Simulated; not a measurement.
# NiO: relaxing cell and atoms, phonons and relaxing the atoms

The task, for NiO: 6 runs in a chain (relaxing cell and atoms, phonons and relaxing the atoms).

Program: an electronic-structure code. Level of theory: DFT PBE+U, scalar-relativistic, plane waves, PAW. These are calculated values, not measurements.

## Step 1: The starting structure

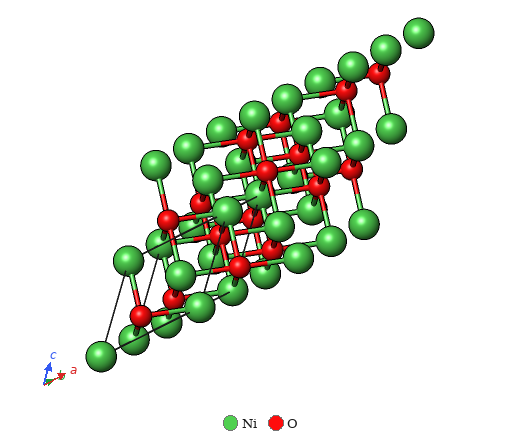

The starting structure, seen slightly off an axis (nickel green, oxygen red). 2×2×2 cells are drawn. Atoms on the faces are drawn again on the opposite ones.

Structure file:

```cif
data_structure
_symmetry_space_group_name_H-M 'P 1'
_symmetry_Int_Tables_number 1
_cell_length_a 5.1158
_cell_length_b 5.1158
_cell_length_c 5.1158
_cell_angle_alpha 33.557
_cell_angle_beta 33.557
_cell_angle_gamma 33.557
_cell_volume 36.44
loop_
_atom_site_label
_atom_site_type_symbol
_atom_site_fract_x
_atom_site_fract_y
_atom_site_fract_z
_atom_site_occupancy
Ni1 Ni 0.00000 0.00000 0.00000 1
Ni2 Ni 0.50000 0.50000 0.50000 1
O1 O 0.25000 0.25000 0.25000 1
O2 O 0.75000 0.75000 0.75000 1
```

## Step 2: Relaxing cell and atoms: NiO, moments +−

File input.yaml:

```yaml
crystal:
  lattice:
    - [2.0885, 2.0885, 4.177]
    - [4.177, 2.0885, 2.0885]
    - [2.0885, 4.177, 2.0885]
  atoms:
    - { symbol: Ni, position: [0.0, 0.0, 0.0], spin: 2.0 }
    - { symbol: Ni, position: [0.5, 0.5, 0.5], spin: -2.0 }
    - { symbol: O, position: [0.25, 0.25, 0.25] }
    - { symbol: O, position: [0.75, 0.75, 0.75] }
magnetization:
  spin_polarized: true
scf:
  occupations: { method: fixed }
output:
  forces: true
  stress: true
  populations: true
  write_density: true
  write_potential: true
  elf: true
  volumetric_format: npy
hamiltonian:
  hubbard: { sites: [{ species: Ni, l: d, u_eff: 6.0 }] }
  xc: pbe
relax:
  f_tol: 0.003
  cell: { stress_tol: 0.02 }
kpoints:
  mp_grid: { grid: [6, 6, 6] }
```

Run with:

```
$ dft run input.yaml --threads 4 --pin off --max-ram 8192MiB --backend cpu --events-out ev --progress --plain --runs-dir out
```

The program printed:

```text
Warning: RAYON_NUM_THREADS=4 ignored (pool sized by the plan → 4); use --threads N
basis.fft_grid_basis auto: the FFT boxes are laid along the combinations [[1, -1, 0], [0, 1, 0], [0, -1, 1]] of the cell's own vectors, 2.954, 5.116 and 2.954 Å long. The dense box has 20×36×20 points. Along the cell's own vectors, as sized, it would have 36×36×36, 3.24 times as many. Of the 12 symmetry operations that the crystal satisfies within crystal.symmetry.tolerance (time reversal apart; of a slab, those that keep its plane) the dense box along the cell's own vectors carries 12, and the one as laid loses 8 of those. basis.fft_grid_basis: typed keeps the cell's own vectors: state it where this run's energies or levels are differenced outside the engine with another run's, or held beside a run that keeps those vectors. Those combinations have planes normal to reciprocal vector 3, as the cell's own vectors have. Each planar average written beside output.write_density, output.write_potential has a row for each plane of the box: 20. The volumetric files lie along those combinations, not along the cell's own vectors: a cube or XSF file states them, and fields.json those of NumPy files.
Ni: projections on atomic orbitals take those of the free atom [Ne] 3s2 3p6 3d8 4s2, of charge +0.00 (hamiltonian.pseudopotentials.projection_atoms); the dataset's partial waves leave at most 1.6e-6 of an orbital's norm unspanned inside its sphere
O: projections on atomic orbitals take those of the free atom [He] 2s2 2p4, of charge +0.00 (hamiltonian.pseudopotentials.projection_atoms); the dataset's partial waves leave at most 1.9e-8 of an orbital's norm unspanned inside its sphere
Engine: dft, x86_64-unknown-linux-gnu
Pseudopotentials: kind: paw
Pseudopotential: Ni, paw, valence charge 18, recommended cutoff 420 eV (normal), Ni.paw
Pseudopotential: O, paw, valence charge 6, recommended cutoff 420 eV (normal), O.paw
Functional definition: PBE
  parameter kappa = 0.804
  parameter beta = 0.06672455060314922
  exchange = pbe_x(kappa = kappa, mu = beta*pi^2/3)
  correlation = pbe_c(beta = beta)
Crystal: 4 atoms, lattice volume = 36.439 Å³
Basis set: ecut = 420 eV, 683 PW (Γ), FFT grids on a1−a2, a2, −a2+a3, exchange–correlation on 40×72×40 points (8 copies of the dense FFT grid, shifted against one another)
Bands: 32, of which v1, the nominal top of the filled ones, is band 24 counted from 1 (23 counted from 0)
Symmetry: 12 space group operations
Space group: R-3m (ITA 166), of the structure as read, at distance tolerance 3.3e-5 Å
Magnetic group: BNS 166.102 (UNI 1332), of the structure as read, at distance tolerance 3.3e-5 Å
k-points: 32 of 216
Non-local potential: Ni, projectors of the file, l = 0: 3, l = 1: 2, l = 2: 3, l = 3: 1
Non-local potential: O, projectors of the file, l = 0: 2, l = 1: 2, l = 2: 1
PAW form: soft (Blöchl's): semilocal exchange-correlation on the pseudo side does not see the compensation charge
PAW one-centre angular grid: Ni, 590 points (default); XC on 64 Gauss nodes
PAW one-centre angular grid: O, 110 points (default); XC on 64 Gauss nodes
Initial density: superposition of atomic densities (chi_scale 0.1, normalization cell, long waves kept (reshape's long-wave potential 0.00 eV rms))
Starting moments: Σ|m| = 4 μB on 2 of 4 sites
Starting magnetic order: antiferromagnet; a translation exchanges its spin sublattices: spin-degenerate at every k-point
Initial wavefunctions: pseudopotential atomic-orbital guess
Functional: x = pbe(κ = 0.804, μ = 0.2195149727645171), c = pbe(β = 0.06672455060314922)
SCF iter   1: F=—  HF=-12811.534831 eV  |F-HF|=—  |Δ(HF+E_count)|=         —  Δρ=2.74e-1 (↑2.74e-1 ↓2.74e-1)  dr2=5.66e1  dr2_m=8.19e0  M=0.000 μB ∫|m|=1.185 μB  β_m=0.30  ethr=3.10e-3  ⟨swp⟩=4.0  Hψ=3070  notcnv=0  defer=192
preconditioner: auto → none  [insulator: Δε(μ)=0.001 eV  Ē_g=15.526 eV  n_scr=16 (ndim 8)  ℏωp=34.8 eV  f_vac=0.000  ε∞_Penn≈6.0]
SCF iter   2: F=—  HF=-12811.876513 eV  |F-HF|=—  |Δ(HF+E_count)|=   3.42e-1  Δρ=1.80e-1 (↑1.80e-1 ↓1.80e-1)  dr2=2.84e1  dr2_m=1.18e0  M=0.000 μB ∫|m|=3.693 μB  β_m=0.24  ethr=3.10e-3  ⟨swp⟩=4.0  Hψ=2574  notcnv=0  defer=187
SCF iter   3: F=—  HF=-12806.650394 eV  |F-HF|=—  |Δ(HF+E_count)|=    5.23e0  Δρ=5.99e-2 (↑5.99e-2 ↓5.99e-2)  dr2=1.54e0  dr2_m=4.23e-1  M=0.000 μB ∫|m|=3.274 μB  β_m=0.41  ethr=3.10e-3  ⟨swp⟩=3.8  Hψ=2289  notcnv=0  defer=184
SCF iter   4: F=—  HF=-12808.926803 eV  |F-HF|=—  |Δ(HF+E_count)|=    2.28e0  Δρ=2.47e-2 (↑2.47e-2 ↓2.47e-2)  dr2=1.82e-1  dr2_m=8.59e-2  M=0.000 μB ∫|m|=3.449 μB  β_m=0.59  ethr=3.10e-3  ⟨swp⟩=2.4  Hψ=1778  notcnv=0  defer=190
SCF iter   5: F=—  HF=-12809.611731 eV  |F-HF|=—  |Δ(HF+E_count)|=   6.85e-1  Δρ=5.23e-3 (↑5.23e-3 ↓5.23e-3)  dr2=5.35e-3  dr2_m=6.66e-3  M=0.000 μB ∫|m|=3.598 μB  β_m=0.73  ethr=3.80e-4  ⟨swp⟩=2.7  Hψ=1890  notcnv=0  defer=190
SCF iter   6: F=—  HF=-12809.616247 eV  |F-HF|=—  |Δ(HF+E_count)|=   4.52e-3  Δρ=2.72e-3 (↑2.72e-3 ↓2.72e-3)  dr2=3.50e-3  dr2_m=7.38e-4  M=0.000 μB ∫|m|=3.590 μB  β_m=0.63  ethr=1.11e-5  ⟨swp⟩=3.0  Hψ=1875  notcnv=0  defer=190
SCF iter   7: F=—  HF=-12809.615337 eV  |F-HF|=—  |Δ(HF+E_count)|=   9.10e-4  Δρ=1.49e-3 (↑1.49e-3 ↓1.49e-3)  dr2=1.45e-3  dr2_m=3.54e-4  M=0.000 μB ∫|m|=3.588 μB  β_m=0.63  ethr=7.29e-6  ⟨swp⟩=2.3  Hψ=1495  notcnv=0  defer=190
SCF iter   8: F=—  HF=-12809.615174 eV  |F-HF|=—  |Δ(HF+E_count)|=   1.63e-4  Δρ=5.32e-4 (↑5.32e-4 ↓5.32e-4)  dr2=1.59e-4  dr2_m=4.37e-5  M=0.000 μB ∫|m|=3.589 μB  β_m=0.82  ethr=3.02e-6  ⟨swp⟩=2.1  Hψ=1166  notcnv=0  defer=188
SCF iter   9: F=—  HF=-12809.615167 eV  |F-HF|=—  |Δ(HF+E_count)|=   7.52e-6  Δρ=1.03e-4 (↑1.03e-4 ↓1.03e-4)  dr2=2.60e-6  dr2_m=2.49e-6  M=0.000 μB ∫|m|=3.589 μB  β_m=0.91  ethr=3.32e-7  ⟨swp⟩=2.0  Hψ=1425  notcnv=0  defer=110
SCF iter  10: F=—  HF=-12809.615187 eV  |F-HF|=—  |Δ(HF+E_count)|=   2.03e-5  Δρ=2.76e-5 (↑2.76e-5 ↓2.76e-5)  dr2=8.14e-8  dr2_m=1.50e-7  M=0.000 μB ∫|m|=3.589 μB  β_m=0.95  ethr=2.08e-10  ⟨swp⟩=6.8  Hψ=6422  notcnv=0
SCF iter  11: F=-12809.615188 eV  HF=-12809.615188 eV  |F-HF|=2.12e-8  |Δ(HF+E_count)|=   8.70e-7  Δρ=1.20e-5 (↑1.20e-5 ↓1.20e-5)  dr2=3.14e-8  dr2_m=3.40e-8  M=0.000 μB ∫|m|=3.589 μB  ethr=1.70e-10  ⟨swp⟩=7.8  Hψ=5885  notcnv=0
SCF 1 converged in 11 iterations: F = -12809.615188 eV  dr2 = 3.14e-8
relax step   1: F+E_penalty+E_count = -12809.61518787 eV  Δ(F+E_penalty+E_count) = +0.000e0 eV  max|allowed force component| = 1.010e-28 eV/Å  Δτ_max = 0.0000 Å  P = +10.438 GPa  Ω = 36.439 Å³  (11 SCF iters, dr2 threshold 1.00e-7 eV, accepted)
[... from here on, the SCF cycles and remarks between the steps are left out, and one step in 2 is shown ...]
relax step   2: F+E_penalty+E_count = -12809.65523199 eV  Δ(F+E_penalty+E_count) = -4.004e-2 eV  max|allowed force component| = 2.547e-29 eV/Å  Δτ_max = 0.0000 Å  P = +4.801 GPa  Ω = 37.378 Å³  energy of the carried Pulay correction = -4.317e-3 eV  (6 SCF iters, dr2 threshold 4.00e-7 eV, accepted)
relax step   4: F+E_penalty+E_count = -12809.66444112 eV  Δ(F+E_penalty+E_count) = +2.067e-4 eV  max|allowed force component| = 2.482e-29 eV/Å  Δτ_max = 0.0000 Å  P = +0.011 GPa  Ω = 38.277 Å³  energy of the carried Pulay correction = -8.351e-3 eV  (4 SCF iters, dr2 threshold 2.62e-7 eV, accepted)
relax step   6: F+E_penalty+E_count = -12809.67461504 eV  Δ(F+E_penalty+E_count) = +2.353e-4 eV  max|allowed force component| = 2.482e-29 eV/Å  Δτ_max = 0.0000 Å  P = +0.015 GPa  Ω = 38.351 Å³  energy of the carried Pulay correction = -3.261e-4 eV  (4 SCF iters, dr2 threshold 3.61e-7 eV, accepted)
relax step   8: F+E_penalty+E_count = -12809.67498357 eV  Δ(F+E_penalty+E_count) = +1.930e-5 eV  max|allowed force component| = 5.625e-29 eV/Å  Δτ_max = 0.0000 Å  P = +0.000 GPa  Ω = 38.356 Å³  energy of the carried Pulay correction = -1.962e-5 eV  (4 SCF iters, dr2 threshold 1.34e-9 eV, accepted)
relax step   9: F+E_penalty+E_count = -12809.67502702 eV  Δ(F+E_penalty+E_count) = -4.345e-5 eV  max|allowed force component| = 4.961e-29 eV/Å  Δτ_max = 0.0000 Å  P = +0.000 GPa  Ω = 38.356 Å³  stress off target by 5.59e-4 GPa  SCF on the basis re-selected at this cell (its energy is not comparable with the rows above)  (7 SCF iters)
[... 1 line left out ...]
SCF converged after 7 iterations
Magnetization: 0.0000 μB (24.0000 up, 24.0000 down)
Absolute magnetization: 3.6138 μB (∫|ρ↑−ρ↓|, with the PAW one-centre terms)
Spin contamination: 1.9289 ħ² per cell (⟨S²⟩ above its minimum at these occupations)
Per-site moments (μB) at R_I (Å): [(1.6790842352078175, 0.8763571671090546), (-1.679084235207818, 0.8763571671090548), (5.630942071878759e-16, 0.8763571671090546), (-5.463662424789245e-16, 0.8763571671090548)]
Free energy (F): -12809.675027 eV
Harris-Foulkes:  -12809.675027 eV  (|F-HF|=3.64e-12)
Internal energy: -12809.675027 eV  (E = F + TS)
E sigma→0 (E₀):  -12809.675027 eV
Fermi energy:    12.067603 eV
--- Per-component energies (eV) ---
  E_band       = -756.092797
  E_kinetic    = 897.305707
  E_local      = -8151.087333  (includes V_loc(G=0)·N_el)
  E_nonlocal   = 1380.270202
  E_hartree    = 3343.859346
  E_xc         = -311.230189
  E_vxc        = -399.097871  (∫ρ·V_xc dr)
  E_hubbard    = 1.617413  (on-site DFT+U / exact-exchange correction)
  E_vhub       = -46.390717  (the Hubbard potential's part of the band-sum identity)
  E_paw        = -3579.090269  (= ΣΔE_a)
  E_vpaw       = -1124.817611  (= ΣTr[D̂ρ^β])
  E_aug_tail   = 0.006180  (compensation charges beyond the density's cutoff)
  E_ewald      = -6391.326084
  E_smearing   = -0.000000  (= −TS)
  E_closure    = -0.000000  (closes the sum)
  Σ components = -12809.675027   (vs F -12809.675027, Δ=0.00e0)
--- Forces (eV/Å), atoms counted from 1 ---
  atom   1  Ni    -0.00000000    -0.00000000    -0.00000000
  atom   2  Ni     0.00000000     0.00000000    -0.00000000
  atom   3  O     -0.00000000    -0.00000000    -0.00000000
  atom   4  O      0.00000000     0.00000000     0.00000000
  max |Σ_I F_I| component: 1.51e-28 eV/Å
--- Stress (GPa, compression-positive) ---
        0.000324      -0.000235      -0.000235
       -0.000235       0.000324      -0.000235
       -0.000235      -0.000235       0.000324
  P = ⅓ Tr σ = 0.0003 GPa (0.003 kbar)
--- Band table (eV; the first three rows and the last of 64) ---
[... 4 lines left out ...]
Occupation matrices written to <dir>
--- The result so far, ahead of a search for a lower minimum behind the relaxation; the run's own can be another ---
--- Relaxed structure (6 steps of the walk, 6 accepted, 3 SCFs on fresh bases) ---
  F+E_penalty+E_count = -12809.67502702 eV   max|allowed force component| = 4.961e-29 eV/Å   (the final SCF, on the basis selected at the relaxed cell)
  cell:  # Å, volume = 38.3558 Å³
    - [2.121596666603891, 2.121596666603891, 4.2470668202692625]
    - [4.2470668202692625, 2.121596666603891, 2.121596666603891]
    - [2.121596666603891, 4.2470668202692625, 2.121596666603891]
  atoms:
    - { symbol: Ni, position: [-3.4752175778260215e-34, 5.662250567526843e-34, -4.82908576218822e-35] }
    - { symbol: Ni, position: [0.5, 0.5, 0.5] }
    - { symbol: O, position: [0.2499999999999999, 0.25000000000000006, 0.25000000000000006] }
    - { symbol: O, position: [0.7499999999999999, 0.75, 0.75] }
--- Löwdin populations: 4 sites ---
  site symbol       q [e]    m [muB]
     0     Ni     16.8080     1.6769
     1     Ni     16.8080    -1.6769
     2      O      7.0713     0.0000
     3      O      7.0713     0.0000
  spilling = 0.005032 (of n_electrons = 48.000000)
--- Search for a lower minimum behind the relaxation: the rows below count on from the relaxation's ---
[... 14 lines left out ...]
SCF 1 converged in 12 iterations: F = -12809.675027 eV  dr2 = 1.13e-9
a single-point calculation of the run's input, under the relaxation's own `scf.mixing.negative_modes` where the relaxation goes by `scf.lower_state_search: light` itself or types `scf.max_iter`, was made at the relaxed geometry, from the atoms, in 12 SCF iterations in all. It converged +0.0 meV from the relaxation's final energy, with moments (1.68, -1.68, 0.00, 0.00 Bohr magnetons, atom by atom), which does not count as lower, and the relaxation's result stands. No further magnetic order was relaxed to its end, and one can end lower (see `relax.adjacent_minimum`).
SCF converged after 7 iterations
Magnetization: 0.0000 μB (24.0000 up, 24.0000 down)
Absolute magnetization: 3.6138 μB (∫|ρ↑−ρ↓|, with the PAW one-centre terms)
Spin contamination: 1.9289 ħ² per cell (⟨S²⟩ above its minimum at these occupations)
Per-site moments (μB) at R_I (Å): [(1.6790842352078175, 0.8763571671090546), (-1.679084235207818, 0.8763571671090548), (5.630942071878759e-16, 0.8763571671090546), (-5.463662424789245e-16, 0.8763571671090548)]
Free energy (F): -12809.675027 eV
Harris-Foulkes:  -12809.675027 eV  (|F-HF|=3.64e-12)
Internal energy: -12809.675027 eV  (E = F + TS)
E sigma→0 (E₀):  -12809.675027 eV
Fermi energy:    12.067603 eV
--- Per-component energies (eV) ---
  E_band       = -756.092797
  E_kinetic    = 897.305707
  E_local      = -8151.087333  (includes V_loc(G=0)·N_el)
  E_nonlocal   = 1380.270202
  E_hartree    = 3343.859346
  E_xc         = -311.230189
  E_vxc        = -399.097871  (∫ρ·V_xc dr)
  E_hubbard    = 1.617413  (on-site DFT+U / exact-exchange correction)
  E_vhub       = -46.390717  (the Hubbard potential's part of the band-sum identity)
  E_paw        = -3579.090269  (= ΣΔE_a)
  E_vpaw       = -1124.817611  (= ΣTr[D̂ρ^β])
  E_aug_tail   = 0.006180  (compensation charges beyond the density's cutoff)
  E_ewald      = -6391.326084
  E_smearing   = -0.000000  (= −TS)
  E_closure    = -0.000000  (closes the sum)
  Σ components = -12809.675027   (vs F -12809.675027, Δ=0.00e0)
--- Forces (eV/Å), atoms counted from 1 ---
  atom   1  Ni    -0.00000000    -0.00000000    -0.00000000
  atom   2  Ni     0.00000000     0.00000000    -0.00000000
  atom   3  O     -0.00000000    -0.00000000    -0.00000000
  atom   4  O      0.00000000     0.00000000     0.00000000
  max |Σ_I F_I| component: 1.51e-28 eV/Å
--- Stress (GPa, compression-positive) ---
        0.000324      -0.000235      -0.000235
       -0.000235       0.000324      -0.000235
       -0.000235      -0.000235       0.000324
  P = ⅓ Tr σ = 0.0003 GPa (0.003 kbar)
--- Band table (eV; the first three rows and the last of 64) ---
[... 4 lines left out ...]
--- Relaxed structure (6 steps of the walk, 6 accepted, 3 SCFs on fresh bases) ---
  F+E_penalty+E_count = -12809.67502702 eV   max|allowed force component| = 4.961e-29 eV/Å   (the final SCF, on the basis selected at the relaxed cell)
  cell:  # Å, volume = 38.3558 Å³
    - [2.121596666603891, 2.121596666603891, 4.2470668202692625]
    - [4.2470668202692625, 2.121596666603891, 2.121596666603891]
    - [2.121596666603891, 4.2470668202692625, 2.121596666603891]
  atoms:
    - { symbol: Ni, position: [-3.4752175778260215e-34, 5.662250567526843e-34, -4.82908576218822e-35] }
    - { symbol: Ni, position: [0.5, 0.5, 0.5] }
    - { symbol: O, position: [0.2499999999999999, 0.25000000000000006, 0.25000000000000006] }
    - { symbol: O, position: [0.7499999999999999, 0.75, 0.75] }
--- Löwdin populations: 4 sites ---
  site symbol       q [e]    m [muB]
     0     Ni     16.8080     1.6769
     1     Ni     16.8080    -1.6769
     2      O      7.0713     0.0000
     3      O      7.0713     0.0000
  spilling = 0.005032 (of n_electrons = 48.000000)
```

It took 6.7 s on 4 threads of Intel Xeon 6975P-C (Granite Rapids), shared host; peak memory 0.45 GiB.

Relaxation path:

| step | energy from step 1 (eV/cell) | largest force component (eV/Å) | pressure (GPa) | volume (Å³) |
| --- | --- | --- | --- | --- |
| 1 | 0.0000 | 0.0000 | 10.44 | 36.44 |
| 2 | -0.0400 | 0.0000 | 4.80 | 37.38 |
| 3 | -0.0495 | 0.0000 | 0.32 | 38.22 |
| 4 | -0.0493 | 0.0000 | 0.01 | 38.28 |
| 5 | -0.0597 | 0.0000 | 0.38 | 38.28 |
| 6 | -0.0594 | 0.0000 | 0.02 | 38.35 |
| 7 | -0.0598 | 0.0000 | 0.02 | 38.35 |
| 8 | -0.0598 | 0.0000 | 0.00 | 38.36 |
| 9 | -0.0598 | 0.0000 | 0.00 | 38.36 |
| 9 | -0.0598 | 0.0000 | 0.00 | 38.36 |

Step 1 is the start. Steps 5, 7, 9 each repeat the geometry before them on a plane-wave basis chosen anew, so the energy can jump there without any move.

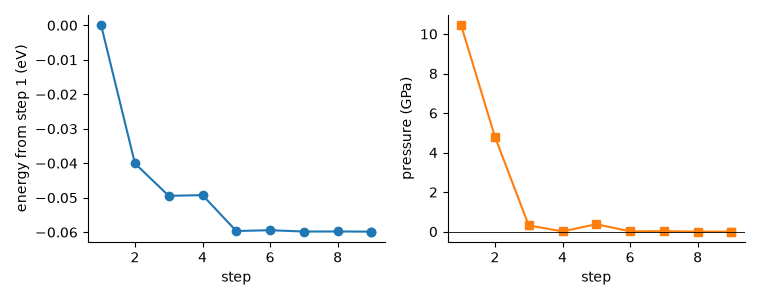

Energy and pressure along the relaxation.

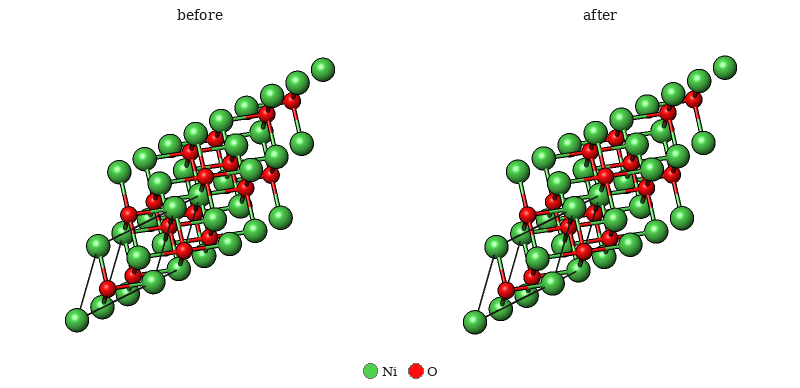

Before and after, at one scale.

|  | before | after | change |
| --- | --- | --- | --- |
| a (Å) | 5.116 | 5.200 | +1.6 % |
| b (Å) | 5.116 | 5.200 | +1.6 % |
| c (Å) | 5.116 | 5.200 | +1.6 % |
| α (°) | 33.56 | 33.60 | +0.1 % |
| β (°) | 33.56 | 33.60 | +0.1 % |
| γ (°) | 33.56 | 33.60 | +0.1 % |
| volume (Å³/atom) | 9.11 | 9.59 | +5.3 % |
| shortest distance (Å) | 2.088 | 2.125 | +1.7 % |
| space group (0.01 Å) | Fm-3m | Fm-3m | same |

Per atom:

```
atom  moment in the atom's sphere (μB)  Löwdin electrons
 Ni1                              1.68             16.81
 Ni2                             -1.68             16.81
  O3                              0.00              7.07
  O4                              0.00              7.07
```

The Löwdin counts miss 0.24 of the 48 electrons, which the atomic orbitals do not span, so they are no charges.

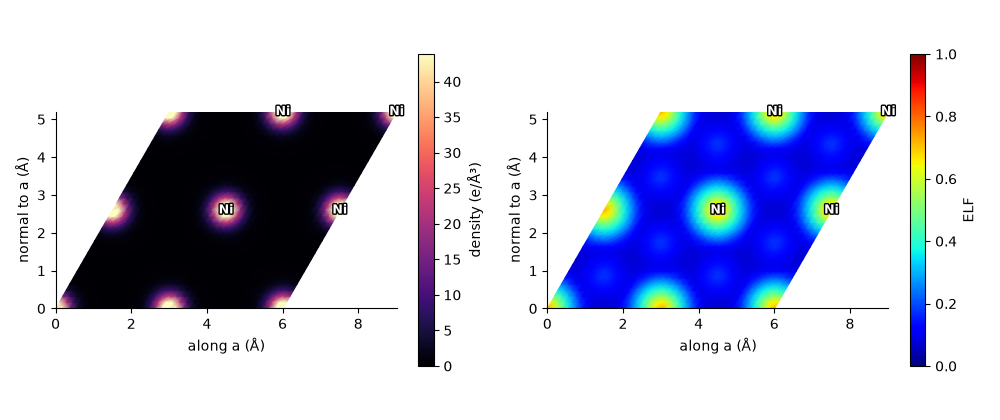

Density (left) and ELF (right) in a lattice plane of the grid's cell (edges 3.01 and 3.01 Å, at 0.000 of the third edge), which holds Ni. Only atoms in the plane are labelled; the density scale stops at 43.88 e/Å³. Both are smooth fields of the valence electrons: close to the nuclei they are not physical.

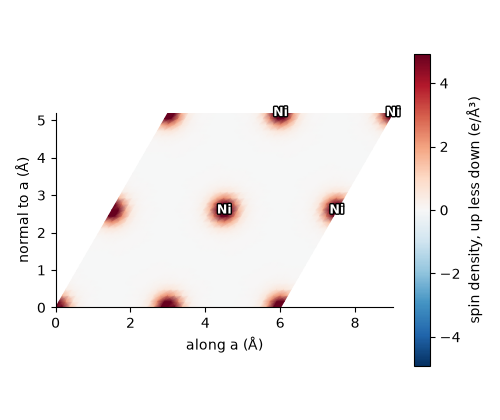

Spin density in a lattice plane of the grid's cell (edges 3.01 and 3.01 Å, at 0.000 of the third edge), which holds Ni.

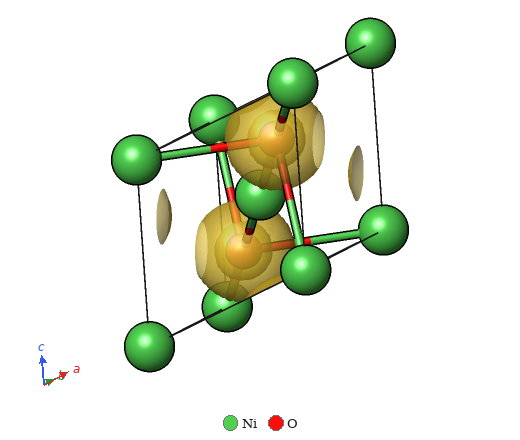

Surface of ELF = 0.76, drawn in one cell.

Outside the cores ELF peaks at 0.82 in the shell around O, 0.6 Å from O.

[end of part 1 of 4]
